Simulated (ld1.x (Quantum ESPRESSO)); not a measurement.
# Pseudopotential generation for W: ultrasoft, PBE

Do these settings give a usable potential? It is generated, then checked for transferability, scattering, ghosts and hardness.

Method: ld1.x (Quantum ESPRESSO) 7.5, PBE, scalar-relativistic.

### Step 1. The atom and the settings

Typed settings, in words:

| Item | Value |
| --- | --- |
| element | tungsten (W, Z = 74) |
| type | ultrasoft |
| frozen core | [Kr] 4d10 |
| valence charge | 28 |
| reference configuration | 4f14 5s2 5p6 5d4 6s2 6p0 |
| partial waves | 5s (bound): rcut 1.70, rcutus 2.15 bohr; 6s (bound): rcut 1.70, rcutus 2.15 bohr; 5p (bound): rcut 1.65, rcutus 1.95 bohr; 6p (bound, empty): rcut 1.65, rcutus 1.95 bohr; 5d (bound): rcut 1.35, rcutus 1.65 bohr; 5d channel at 0.15 Ry: rcut 1.35, rcutus 1.65 bohr; 4f (bound): rcut 1.00, rcutus 1.25 bohr; 4f channel at 0.85 Ry: rcut 1.00, rcutus 1.25 bohr |
| local potential | all-electron potential smoothed inside 2.05 bohr (lloc = -1) |
| core correction | not asked for |
| augmentation charge | PSQ, radius 0.80 bohr |

An earlier all-electron run gives the scale for the radii.

All-electron outer shells of the reference configuration (PBE, scalar-relativistic, ld1.x):

| shell | level (eV) | outermost node (bohr) | outermost maximum (bohr) |
| --- | --- | --- | --- |
| 4p | -423.68 | 0.24 | 0.44 |
| 4d | -238.43 | 0.22 | 0.45 |
| 5s | -79.07 | 0.53 | 0.96 |
| 5p | -43.20 | 0.57 | 1.09 |
| 4f | -33.21 | – | 0.43 |
| 6s | -5.71 | 1.28 | 2.67 |
| 5d | -4.48 | 0.63 | 1.49 |
| 6p | -1.36 | 1.54 | 3.75 |

### Step 2. Generating the potential

W.in

```
 &input
   title='W', zed=74., rel=1, dft='PBE', iswitch=3,
   config='[Xe] 4f14 5d4 6s2 6p0',
   nld=4, rlderiv=2.35, eminld=-8.0, emaxld=5.0, deld=0.04
 /
 &inputp
   pseudotype=3, tm=.true., lloc=-1, rcloc=2.05,
   nlcc=.false.,
   which_augfun='PSQ', rmatch_augfun=0.80,
   file_pseudopw='W.UPF', file_wfcaegen='ae.wfc', file_wfcncgen='nc.wfc', file_beta='beta', file_chi='chi', file_wfcusgen='us.wfc'
 /
8
5S  1  0   2.00   0.00  1.70  2.15  0.0
6S  2  0   2.00   0.00  1.70  2.15  0.0
5P  2  1   6.00   0.00  1.65  1.95  0.0
6P  3  1   0.00   0.00  1.65  1.95  0.0
5D  3  2   4.00   0.00  1.35  1.65  0.0
5D  3  2   0.00   0.15  1.35  1.65  0.0
4F  4  3  14.00   0.00  1.00  1.25  0.0
4F  4  3   0.00   0.85  1.00  1.25  0.0
 &test
   configts(1)='4f14 5s2 5p6 5d4 6s2 6p0'
 /
```

Started as:

```console
$ ld1.x < W.in > W.out
```

The output, W.out (without the banner and most projector matrices):

```text
     Program LD1 v.7.5
     --------------------------- All-electron run ----------------------------

     W
     scalar relativistic calculation

     atomic number is 74.00
     dft =PBE   lsd =0 sic =0 latt =0  beta=0.20 tr2=1.0E-14
     Exchange-correlation= PBE
                           (   1   4   3   4   0   0   0)
     mesh =1273 r(mesh) =  99.08072 a.u. xmin = -7.00 dx = 0.01250
     1 Ry =  13.60569312 eV, c = 137.03599908

     n l     nl                  e(Ry)          e(Ha)          e(eV)
     1 0     1S 1( 2.00)     -5108.0325     -2554.0163    -69498.3227
     2 0     2S 1( 2.00)      -881.6250      -440.8125    -11995.1197
     2 1     2P 1( 6.00)      -770.9375      -385.4687    -10489.1389
     3 0     3S 1( 2.00)      -203.0444      -101.5222     -2762.5605
     3 1     3P 1( 6.00)      -170.2715       -85.1358     -2316.6624
     4 0     4S 1( 2.00)       -41.8880       -20.9440      -569.9155
     4 1     4P 1( 6.00)       -31.1402       -15.5701      -423.6836
     3 2     3D 1(10.00)      -132.6048       -66.3024     -1804.1802
     5 0     5S 1( 2.00)        -5.8117        -2.9059       -79.0726
     5 1     5P 1( 6.00)        -3.1753        -1.5876       -43.2016
     4 2     4D 1(10.00)       -17.5243        -8.7621      -238.4301
     4 3     4F 1(14.00)        -2.4407        -1.2203       -33.2069
     5 2     5D 1( 4.00)        -0.3293        -0.1646        -4.4800
     6 0     6S 1( 2.00)        -0.4199        -0.2099        -5.7127
     6 1     6P 1( 0.00)        -0.1001        -0.0500        -1.3613

     final scf error:  6.9E-15 reached in  30 iterations

     Etot =  -32285.036163 Ry,  -16142.518081 Ha, -439260.294494 eV

     Ekin =   35580.599384 Ry,   17790.299692 Ha,  484098.716355 eV
     Encl =  -79832.739882 Ry,  -39916.369941 Ha,-1086179.759999 eV
     Eh   =   12612.479938 Ry,    6306.239969 Ha,  171601.531560 eV
     Exc  =    -645.375604 Ry,    -322.687802 Ha,   -8780.782411 eV

     normalization and overlap integrals

     s(1S/1S) =  1.000000  <r> =   0.0183  <r2> =    0.0005  r(max) =   0.0115
     s(2S/2S) =  1.000000  <r> =   0.0776  <r2> =    0.0071  r(max) =   0.0653
     s(2P/2P) =  1.000000  <r> =   0.0694  <r2> =    0.0059  r(max) =   0.0541
     s(3S/3S) =  1.000000  <r> =   0.2010  <r2> =    0.0462  r(max) =   0.1842
     s(3P/3P) =  1.000000  <r> =   0.2013  <r2> =    0.0470  r(max) =   0.1842
     s(4S/4S) =  1.000000  <r> =   0.4495  <r2> =    0.2281  r(max) =   0.4204
     s(4P/4P) =  1.000000  <r> =   0.4780  <r2> =    0.2599  r(max) =   0.4419
     s(3D/3D) =  1.000000  <r> =   0.1824  <r2> =    0.0390  r(max) =   0.1490
     s(5S/5S) =  1.000000  <r> =   1.0670  <r2> =    1.2795  r(max) =   0.9593
     s(5P/5P) =  1.000000  <r> =   1.2493  <r2> =    1.7716  r(max) =   1.0870
     s(4D/4D) =  1.000000  <r> =   0.5113  <r2> =    0.3030  r(max) =   0.4531
     s(4F/4F) =  1.000000  <r> =   0.6078  <r2> =    0.4644  r(max) =   0.4310
     s(5D/5D) =  1.000000  <r> =   2.0741  <r2> =    5.2814  r(max) =   1.4858
     s(6S/6S) =  1.000000  <r> =   3.1762  <r2> =   11.5366  r(max) =   2.6736
     s(6P/6P) =  1.000000  <r> =   4.8422  <r2> =   27.6044  r(max) =   3.7469

     ------------------------ End of All-electron run ------------------------

     --------------------- Generating US pseudopotential ---------------------

      Generating local potential from pseudized AE potential:
      Matching radius rcloc =   2.0500

      Local pseudo, rcloc= 2.056 Estimated cut-off energy=     5.93 Ry
      Wfc-us  5S rcutus= 2.162  Estimated cut-off energy=    12.54 Ry
      Wfc-us  6S rcutus= 2.162  Estimated cut-off energy=    25.52 Ry
      Wfc-us  5P rcutus= 1.956  Estimated cut-off energy=    22.34 Ry
      Wfc-us  6P rcutus= 1.956  Estimated cut-off energy=    41.11 Ry
      Wfc-us  5D rcutus= 1.642  Estimated cut-off energy=    41.54 Ry
      Wfc-us  5D rcutus= 1.642  Estimated cut-off energy=    42.54 Ry
      Wfc-us  4F rcutus= 1.247  Estimated cut-off energy=   104.50 Ry
      Wfc-us  4F rcutus= 1.247  Estimated cut-off energy=    87.14 Ry

     Q pseudized with Bessel functions
     Expected ecutrho=     877.5693 due to l1=  3   l2=  3

     ------------------- End of pseudopotential generation -------------------

     [... the all-electron block is printed once more ...]


     Computing logarithmic derivative in   2.34481
     Computing logarithmic derivative in   2.34481
     Computing the partial wave expansion
     R is outside the sphere for l=    0 j= 0.00
     R is outside the sphere for l=    0 j= 0.00
     R is outside the sphere for l=    1 j= 0.00
     R is outside the sphere for l=    1 j= 0.00
     R is outside the sphere for l=    2 j= 0.00
     R is outside the sphere for l=    2 j= 0.00
     R is outside the sphere for l=    3 j= 0.00
     R is outside the sphere for l=    3 j= 0.00

     ---------------------- Testing the pseudopotential ----------------------

     W
     scalar relativistic calculation

     atomic number is 74.00   valence charge is 28.00
     dft =PBE   lsd =0 sic =0 latt =0  beta=0.20 tr2=1.0E-14
     mesh =1273 r(mesh) =  99.08072 xmin = -7.00 dx = 0.01250

     n l     nl             e AE (Ry)        e PS (Ry)    De AE-PS (Ry)
     4 3     4F   1(14.00)       -2.44067       -2.44059       -0.00008
     1 0     5S   1( 2.00)       -5.81173       -5.81169       -0.00004
     2 1     5P   1( 6.00)       -3.17526       -3.17522       -0.00004
     3 2     5D   1( 4.00)       -0.32927       -0.32926       -0.00002
     2 0     6S   1( 2.00)       -0.41988       -0.41987       -0.00000
     3 1     6P   1( 0.00)       -0.10005       -0.10005       -0.00000

     eps = 4.2E-15  iter =  6

     Etot =  -32285.036163 Ry,  -16142.518081 Ha, -439260.294494 eV
     Etotps =  -759.678481 Ry,    -379.839241 Ha,  -10335.952285 eV

     Ekin =     114.862368 Ry,      57.431184 Ha,    1562.782135 eV
     Encl =   -1548.353736 Ry,    -774.176868 Ha,  -21066.425771 eV
     Ehrt =     710.970883 Ry,     355.485442 Ha,    9673.251657 eV
     Ecxc =     -59.214747 Ry,     -29.607374 Ha,    -805.657680 eV
     Epseu=      22.056750 Ry,      11.028375 Ha,     300.097375 eV

     ---------------------- End of pseudopotential test ----------------------
```

Run time: 4.4 s. Hardware: 1 thread of Neoverse-N1, shared host. This counts the later configuration tests of the new file too.

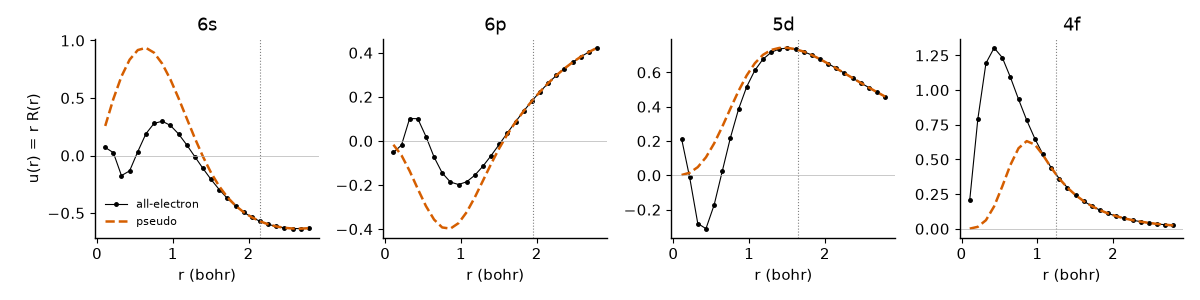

Bound waves of the atom and their pseudo partners (6s, 6p, 5d, 4f), with the matching radii dotted. The curves join 26 sampled radii, too few to resolve the innermost nodes.

### Step 3. Configuration tests

W.test.in

```
 &input
   title='W', zed=74., rel=1, dft='PBE', iswitch=2,
   config='[Xe] 4f14 5d4 6s2 6p0'
 /
 &test
   file_pseudo='W.UPF', nconf=8,
   configts(1)='4f14 5s2 5p6 5d4 6s2 6p0',
   configts(2)='4f14 5s2 5p6 5d4 6s1 6p0',
   configts(3)='4f14 5s2 5p6 5d4 6s0 6p0',
   configts(4)='4f14 5s2 5p6 5d3 6s0 6p0',
   configts(5)='4f14 5s2 5p6 5d3 6s2 6p1',
   configts(6)='4f14 5s2 5p5 5d4 6s2 6p0',
   configts(7)='4f13 5s2 5p6 5d4 6s2 6p0',
   configts(8)='4f13 5s2 5p6 5d5 6s1 6p0'
 /
```

Started as:

```console
$ ld1.x < W.test.in > W.test.out
```

W.test.out, the pseudopotential blocks, each with the warnings that came before it:

```text
     ---------------------- Testing the pseudopotential ----------------------

     W
     scalar relativistic calculation

     atomic number is 74.00   valence charge is 28.00
     dft =PBE   lsd =0 sic =0 latt =0  beta=0.20 tr2=1.0E-14
     mesh =1273 r(mesh) =  99.08072 xmin = -7.00 dx = 0.01250

     n l     nl             e AE (Ry)        e PS (Ry)    De AE-PS (Ry)
     4 3     4F   1(14.00)       -2.44067       -2.44059       -0.00008
     1 0     5S   1( 2.00)       -5.81173       -5.81169       -0.00004
     2 1     5P   1( 6.00)       -3.17526       -3.17522       -0.00004
     3 2     5D   1( 4.00)       -0.32927       -0.32926       -0.00002
     2 0     6S   1( 2.00)       -0.41988       -0.41987       -0.00000
     3 1     6P   1( 0.00)       -0.10005       -0.10005       -0.00000

     eps = 4.2E-15  iter =  6

     Etot =  -32285.036163 Ry,  -16142.518081 Ha, -439260.294495 eV
     Etotps =  -759.678481 Ry,    -379.839241 Ha,  -10335.952285 eV

     Ekin =     114.862368 Ry,      57.431184 Ha,    1562.782135 eV
     Encl =   -1548.353736 Ry,    -774.176868 Ha,  -21066.425771 eV
     Ehrt =     710.970883 Ry,     355.485442 Ha,    9673.251657 eV
     Ecxc =     -59.214747 Ry,     -29.607374 Ha,    -805.657680 eV
     Epseu=      22.056750 Ry,      11.028375 Ha,     300.097375 eV

     ---------------------- End of pseudopotential test ----------------------

     ---------------------- Testing the pseudopotential ----------------------

     W
     [...]
     n l     nl             e AE (Ry)        e PS (Ry)    De AE-PS (Ry)
     4 3     4F   1(14.00)       -2.99068       -2.99158        0.00089
     1 0     5S   1( 2.00)       -6.36222       -6.36193       -0.00029
     2 1     5P   1( 6.00)       -3.72754       -3.72784        0.00030
     3 2     5D   1( 4.00)       -0.86192       -0.86195        0.00003
     2 0     6S   1( 1.00)       -0.89530       -0.89529       -0.00001
     3 1     6P   1( 0.00)       -0.50053       -0.50057        0.00005

     eps = 2.7E-15  iter = 15

     Etot =  -32284.383265 Ry,  -16142.191633 Ha, -439251.411371 eV
     Etotps =  -759.025355 Ry,    -379.512677 Ha,  -10327.066048 eV
     dEtot_ae =       0.652898 Ry
     dEtot_ps =       0.653126 Ry,   Delta E=      -0.000229 Ry

     [...]
     ---------------------- End of pseudopotential test ----------------------

     ---------------------- Testing the pseudopotential ----------------------

     W
     [...]
     n l     nl             e AE (Ry)        e PS (Ry)    De AE-PS (Ry)
     4 3     4F   1(14.00)       -3.62288       -3.62488        0.00200
     1 0     5S   1( 2.00)       -6.99354       -6.99266       -0.00088
     2 1     5P   1( 6.00)       -4.35840       -4.35908        0.00068
     3 2     5D   1( 4.00)       -1.46122       -1.46122       -0.00001
     2 0     6S   1( 0.00)       -1.41739       -1.41731       -0.00008
     3 1     6P   1( 0.00)       -0.95514       -0.95547        0.00033

     eps = 7.6E-15  iter = 14

     Etot =  -32283.230847 Ry,  -16141.615423 Ha, -439235.731921 eV
     Etotps =  -757.872577 Ry,    -378.936289 Ha,  -10311.381710 eV
     dEtot_ae =       1.805316 Ry
     dEtot_ps =       1.805904 Ry,   Delta E=      -0.000588 Ry

     [...]
     ---------------------- End of pseudopotential test ----------------------

     ---------------------- Testing the pseudopotential ----------------------

     W
     [...]
     n l     nl             e AE (Ry)        e PS (Ry)    De AE-PS (Ry)
     4 3     4F   1(14.00)       -4.57592       -4.57855        0.00263
     1 0     5S   1( 2.00)       -7.93503       -7.93347       -0.00155
     2 1     5P   1( 6.00)       -5.27905       -5.28034        0.00129
     3 2     5D   1( 3.00)       -2.28639       -2.28617       -0.00022
     2 0     6S   1( 0.00)       -2.08186       -2.08149       -0.00037
     3 1     6P   1( 0.00)       -1.53018       -1.53289        0.00271

     eps = 1.9E-15  iter = 21

     Etot =  -32281.365306 Ry,  -16140.682653 Ha, -439210.349951 eV
     Etotps =  -756.006878 Ry,    -378.003439 Ha,  -10285.997579 eV
     dEtot_ae =       3.670856 Ry
     dEtot_ps =       3.671603 Ry,   Delta E=      -0.000747 Ry

     [...]
     ---------------------- End of pseudopotential test ----------------------

     Warning: n=4, l=3 expected 0 nodes, found 1
     ---------------------- Testing the pseudopotential ----------------------

     W
     [...]
     n l     nl             e AE (Ry)        e PS (Ry)    De AE-PS (Ry)
     4 3     4F   1(14.00)       -2.73595       -2.73478       -0.00117
     1 0     5S   1( 2.00)       -6.10223       -6.10169       -0.00054
     2 1     5P   1( 6.00)       -3.45229       -3.45174       -0.00054
     3 2     5D   1( 3.00)       -0.53871       -0.53830       -0.00042
     2 0     6S   1( 2.00)       -0.54475       -0.54462       -0.00013
     3 1     6P   1( 1.00)       -0.17498       -0.17499        0.00001

     eps = 1.0E-15  iter = 20

     Etot =  -32284.740861 Ry,  -16142.370430 Ha, -439256.276707 eV
     Etotps =  -759.383544 Ry,    -379.691772 Ha,  -10331.939465 eV
     dEtot_ae =       0.295302 Ry
     dEtot_ps =       0.294937 Ry,   Delta E=       0.000365 Ry

     [...]
     ---------------------- End of pseudopotential test ----------------------
```

3 tests gave no usable energy difference (4f14 5s2 5p5 5d4 6s2 6p0; 4f13 5s2 5p6 5d4 6s2 6p0; 4f13 5s2 5p6 5d5 6s1 6p0); the test run stopped with "negative rho".

Energies count from the reference configuration 4f14 5s2 5p6 5d4 6s2 6p0; the error is all-electron less pseudo. A star marks tests that logged a warning. The frozen-core shift comes from a second all-electron run, not shown, with the core orbitals held at their reference shape; it is that run's ΔE less the relaxed one.

| valence configuration | charge | ΔE all-electron (eV) | error AE − PS (meV) | frozen-core shift (meV) |
| --- | --- | --- | --- | --- |
| 4f14 5s2 5p6 5d4 6s1 6p0 | +1 | 8.883 | -3.1 | +2.9 |
| 4f14 5s2 5p6 5d4 6s0 6p0 | +2 | 24.563 | -8.0 | +7.7 |
| 4f14 5s2 5p6 5d3 6s0 6p0 | +3 | 49.945 | -10 | +9.6 |
| 4f14 5s2 5p6 5d3 6s2 6p1 * | 0 | 4.018 | +5.0 | -3.9 |

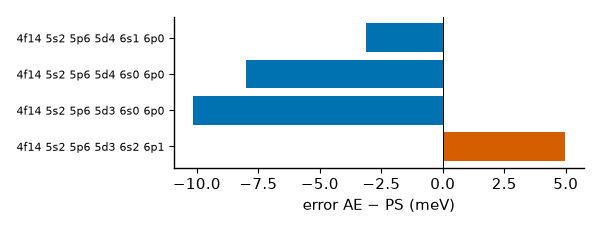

Error of the potential in each test configuration.

### Step 4. Scattering by logarithmic derivatives

Taken from the files of the generation run. The phase is arctan(r·u′/u) with u = r·R, unwrapped, with energies in Ry. A pole is an energy at which the radial function vanishes at the test radius. The pseudo phase is shifted by a multiple of π to meet the all-electron one at the reference energy. Levels narrower than the energy grid can be missing from the poles. Left out: s, where the overlap operator is not positive , so their phases aren't trusted. The last column is the largest difference on the grid between −1 and +1 Ry.

| channel | radius (bohr) | reference (Ry) | poles AE | poles PS | window around the reference with phases within 0.05 rad (Ry) | largest difference near zero (rad) |
| --- | --- | --- | --- | --- | --- | --- |
| p | 2.35 | -0.10 | -2.95 | -2.95, 3.33 | below 1.0 | 0.027 |
| d | 2.35 | -0.33 | 0.71 | 0.71 | the whole range | 0.000 |
| f | 2.35 | -2.44 | -2.42, 4.86 | -2.42 | the whole range | 0.000 |

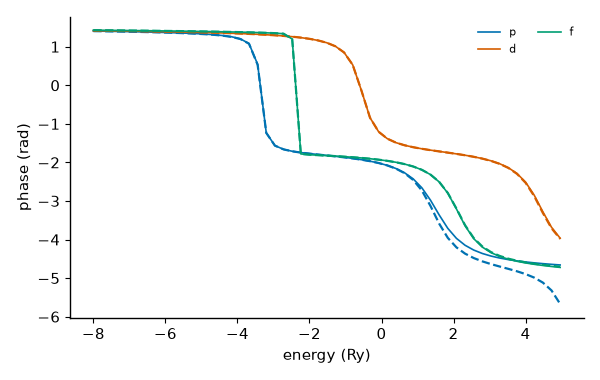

All-electron (solid) and pseudo (dashed) phases against energy.

### Step 5. Plane-wave convergence, by spherical Bessel functions

This step uses the generator's waves and projectors in a separate script. Basis: spherical Bessel functions vanishing at 20 bohr, q² up to the cutoff; potential fixed at the reference.

No cutoffs are read. The overlap operator is not positive in s (lowest eigenvalue -0.023), so the test is not defined there. The ghost test is not conclusive.

### Step 6. Outcome

| quantity | value |
| --- | --- |
| cutoffs | not determined |
| bound ghosts | not determined |
| largest test error (AE − PS) | -10 meV, for 4f14 5s2 5p6 5d3 6s0 6p0 (3 tests unsolved) |
| largest phase difference near zero energy, channels read | 0.027 rad |
| lowest eigenvalue of the overlap (Bessel basis) | -0.023 (s) |
| density cutoff estimated by the generator | 878 Ry |

**Reading.** The overlap operator is not positive definite in s, so a plane-wave run would break down once the basis is large enough. The worst unpolarised test, 4f14 5s2 5p6 5d3 6s0 6p0, is off by 10 meV on 49.9 eV; by total energies transferability rates as good where solved. Freezing the core accounts for most of it. The test run broke off, so later configurations gave nothing; the verdict rests on few tests. No cutoffs are read. Ghosts could not be judged. Near zero energy the phases of the channels with partial waves that could be evaluated agree within 0.027 rad. These are tests on the free atom; a crystal test is still owed.
